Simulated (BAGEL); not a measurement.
**CH4O2Si (SMILES CO[Si]O) at PBE0/6-311+G(d,p) (density fitting with qzvpp-jkfit)**

Aim: the energy change on altering one bond length of CH4O2Si at PBE0/6-311+G** (density fitting with qzvpp-jkfit), from 2 runs. 

Program for the calculation: BAGEL 1.2.2.

22 further runs of the same task are left out: 22 set aside as unsound or not needed.

## (1) Starting point

CH4O2Si: 8 atoms, total charge 0, spin state singlet. SMILES: `CO[Si]O`. The shape is that of a PBE0-D4/def2-TZVP optimisation. This is one conformer, not always the lowest.

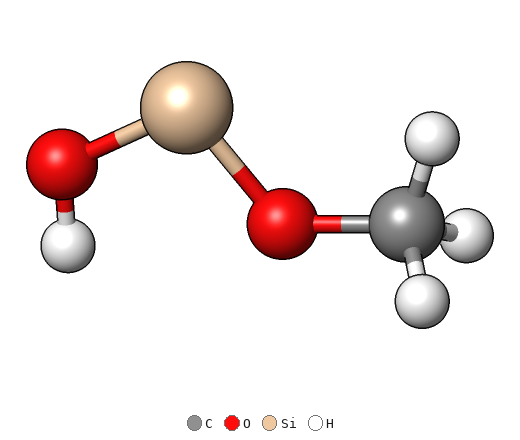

Viewed from a chosen angle; carbon grey, oxygen red, silicon light orange, hydrogen white.

## (2) A single-point energy at PBE0/6-311+G(d,p) (density fitting with qzvpp-jkfit)

calc.json

```json
{ "bagel": [

{
  "title": "molecule",
  "basis": "6-311+gss.json",
  "df_basis": "qzvpp-jkfit",
  "angstrom": true,
  "geometry": [
    { "atom": "C", "xyz": [      -0.595700,       1.128900,      -0.241700 ] },
    { "atom": "O", "xyz": [       0.002900,      -0.148600,      -0.216100 ] },
    { "atom": "Si", "xyz": [       0.765000,      -0.787100,       1.109800 ] },
    { "atom": "O", "xyz": [       1.218200,      -2.241000,       0.490500 ] },
    { "atom": "H", "xyz": [      -0.124000,       1.736300,      -1.017400 ] },
    { "atom": "H", "xyz": [      -0.496000,       1.649400,       0.718400 ] },
    { "atom": "H", "xyz": [      -1.658300,       1.028200,      -0.474300 ] },
    { "atom": "H", "xyz": [       0.980000,      -2.423400,      -0.425000 ] }
  ]
},

{ "title": "ks", "xc_func": "pbe0" },

{ "title": "print", "file": "orbitals.molden", "orbitals": true }

]}
```

The basis set 6-311+G** is read from a file made from the Basis Set Exchange's data (not shown).

Started as:

```console
BAGEL_NUM_THREADS=1 BAGEL calc.json > calc.out
```

Log:

```text
* using 1 threads per process

  ===============================================================
  ===============================================================

  *** Geometry ***

  { "atom" : "C", "xyz" : [     -1.125710,      2.133312,     -0.456747 ] },
  { "atom" : "O", "xyz" : [      0.005480,     -0.280813,     -0.408370 ] },
  { "atom" : "Si", "xyz" : [      1.445640,     -1.487403,      2.097218 ] },
  { "atom" : "O", "xyz" : [      2.302064,     -4.234876,      0.926911 ] },
  { "atom" : "H", "xyz" : [     -0.234326,      3.281131,     -1.922607 ] },
  { "atom" : "H", "xyz" : [     -0.937304,      3.116914,      1.357579 ] },
  { "atom" : "H", "xyz" : [     -3.133733,      1.943016,     -0.896297 ] },
  { "atom" : "H", "xyz" : [      1.851932,     -4.579562,     -0.803134 ] },

  Number of auxiliary basis functions:      429

  Since a DF basis is specified, we compute 2- and 3-index integrals:
    o Being stored without compression. Storage requirement is 0.049 GB

  Number of basis functions:      120
  Number of electrons      :       40

    * METHOD: MOLECULE                             0.35

  *** Kohn-Sham DFT ***

    * Removing 14148 points whose weight is below 1.00e-10
    * Grid points: 105100

  === Nuclear Repulsion ===
   162.3873305719

       - DIIS with orbital gradients will be used.

  === KS iteration (pbe0 / 6-311+gss.json) ===
      0       -376.45488016          0.28104091           0.80
      1       -271.54945658          0.19758095           0.84
      2       -340.84818655          0.24566252           0.85
      3       -450.68105476          0.14767710           0.85
      4       -461.67037755          0.11400063           0.81
      5       -478.68873585          0.05769464           0.83
      6       -479.94486530          0.02637978           0.77
      7       -480.13993681          0.01551358           0.76
      8       -480.22330854          0.00433564           0.64
      9       -480.23008025          0.00120260           0.65
     10       -480.23060959          0.00027766           0.57
     11       -480.23064030          0.00002703           0.59
     12       -480.23064043          0.00002189           0.63
     13       -480.23064062          0.00000569           0.59
     14       -480.23064064          0.00000119           0.70
     15       -480.23064064          0.00000058           0.81
     16       -480.23064064          0.00000016           0.80
     17       -480.23064064          0.00000004           0.76
     18       -480.23064064          0.00000001           0.56
     19       -480.23064064          0.00000001           0.59
     20       -480.23064064          0.00000000           0.59
    * SCF iteration converged.

    * Permanent dipole moment:
           (    0.443343,    -0.583800,     0.493751) a.u.

    * METHOD: KS                                  15.82

    * METHOD: PRINT                                0.02

  ===============================================================
```

Run time: 17 s. Hardware: 1 thread of Intel Xeon Platinum 8488C (Sapphire Rapids), shared host; peak memory 0.57 GiB.

## (3) The distorted shape, same level

job.json

```json
{ "bagel" : [

{
  "title" : "molecule",
  "basis" : "6-311+gss.json",
  "df_basis" : "qzvpp-jkfit",
  "angstrom" : "true",
  "geometry" : [
    { "atom" : "C", "xyz" : [      -0.737207,       0.946683,      -0.008994 ] },
    { "atom" : "O", "xyz" : [      -0.138607,      -0.330817,       0.016606 ] },
    { "atom" : "Si", "xyz" : [       0.623493,      -0.969317,       1.342506 ] },
    { "atom" : "O", "xyz" : [       1.076693,      -2.423217,       0.723206 ] },
    { "atom" : "H", "xyz" : [      -0.124000,       1.736300,      -1.017400 ] },
    { "atom" : "H", "xyz" : [      -0.637507,       1.467183,       0.951106 ] },
    { "atom" : "H", "xyz" : [      -1.799807,       0.845983,      -0.241594 ] },
    { "atom" : "H", "xyz" : [       0.838493,      -2.605617,      -0.192294 ] }
  ]
},

{ "title" : "ks", "xc_func" : "pbe0" },

{ "title" : "print", "file" : "orbitals.molden", "orbitals" : "true" }

]}
```

The basis set 6-311+G** is read from a file made from the Basis Set Exchange's data (not shown).

Started as:

```console
BAGEL_NUM_THREADS=1 BAGEL job.json > job.out
```

Log:

```text
* using 1 threads per process

  ===============================================================
  ===============================================================

  *** Geometry ***

  { "atom" : "C", "xyz" : [     -1.393119,      1.788972,     -0.016996 ] },
  { "atom" : "O", "xyz" : [     -0.261929,     -0.625154,      0.031381 ] },
  { "atom" : "Si", "xyz" : [      1.178231,     -1.831744,      2.536969 ] },
  { "atom" : "O", "xyz" : [      2.034655,     -4.579216,      1.366661 ] },
  { "atom" : "H", "xyz" : [     -0.234326,      3.281131,     -1.922607 ] },
  { "atom" : "H", "xyz" : [     -1.204714,      2.772574,      1.797330 ] },
  { "atom" : "H", "xyz" : [     -3.401142,      1.598676,     -0.456546 ] },
  { "atom" : "H", "xyz" : [      1.584522,     -4.923903,     -0.363383 ] },

  Number of auxiliary basis functions:      429

  Since a DF basis is specified, we compute 2- and 3-index integrals:
    o Being stored without compression. Storage requirement is 0.049 GB

  Number of basis functions:      120
  Number of electrons      :       40

    * METHOD: MOLECULE                             0.32

  *** Kohn-Sham DFT ***

    * Removing 13703 points whose weight is below 1.00e-10
    * Grid points: 105545

  === Nuclear Repulsion ===
   161.2113007032

       - DIIS with orbital gradients will be used.

  === KS iteration (pbe0 / 6-311+gss.json) ===
      0       -376.86328882          0.28081511           0.86
      1       -274.52875210          0.19555296           0.79
      2       -342.02564029          0.24475578           0.86
      3       -450.92986935          0.14791041           0.84
      4       -461.74749433          0.11411706           0.78
      5       -478.52684324          0.05883479           0.84
      6       -479.84604282          0.02875803           0.79
      7       -480.11585202          0.01457386           0.80
      8       -480.18051332          0.00594318           0.78
      9       -480.19310514          0.00133969           0.63
     10       -480.19378709          0.00026306           0.57
     11       -480.19381253          0.00005830           0.58
     12       -480.19381372          0.00002624           0.59
     13       -480.19381401          0.00000527           0.55
     14       -480.19381402          0.00000208           0.55
     15       -480.19381402          0.00000058           0.56
     16       -480.19381402          0.00000023           0.56
     17       -480.19381402          0.00000005           0.58
     18       -480.19381402          0.00000003           0.77
     19       -480.19381402          0.00000002           0.79
     20       -480.19381402          0.00000000           0.81
    * SCF iteration converged.

    * Permanent dipole moment:
           (    0.455767,    -0.456249,     0.390527) a.u.

    * METHOD: KS                                  16.02

    * METHOD: PRINT                                0.04

  ===============================================================
```

Run time: 17 s. Hardware: 1 thread of Intel Xeon Platinum 8488C (Sapphire Rapids), shared host; peak memory 0.57 GiB.

## (4) Results

At PBE0/6-311+G** (density fitting with qzvpp-jkfit):

| quantity | value |
| --- | --- |
| first shape: total energy | -480.23064 Eh |
| first shape: dipole moment | 2.25 D |
| first shape: HOMO energy | -7.15 eV |
| first shape: LUMO energy | -1.27 eV |
| first shape: HOMO–LUMO gap | 5.88 eV |
| distorted shape: total energy | -480.19381 Eh |
| distorted shape: dipole moment | 1.92 D |
| distorted shape: HOMO energy | -7.23 eV |
| distorted shape: LUMO energy | -1.36 eV |
| distorted shape: HOMO–LUMO gap | 5.87 eV |
| energy change with the C1–H5 bond stretched from 1.092 to 1.420 Å | 1.002 eV |

With the C1–H5 bond stretched from 1.092 to 1.420 Å the energy rises by 1.00 eV (23 kcal/mol). The first shape isn't relaxed at this level, so the change isn't measured from a minimum.
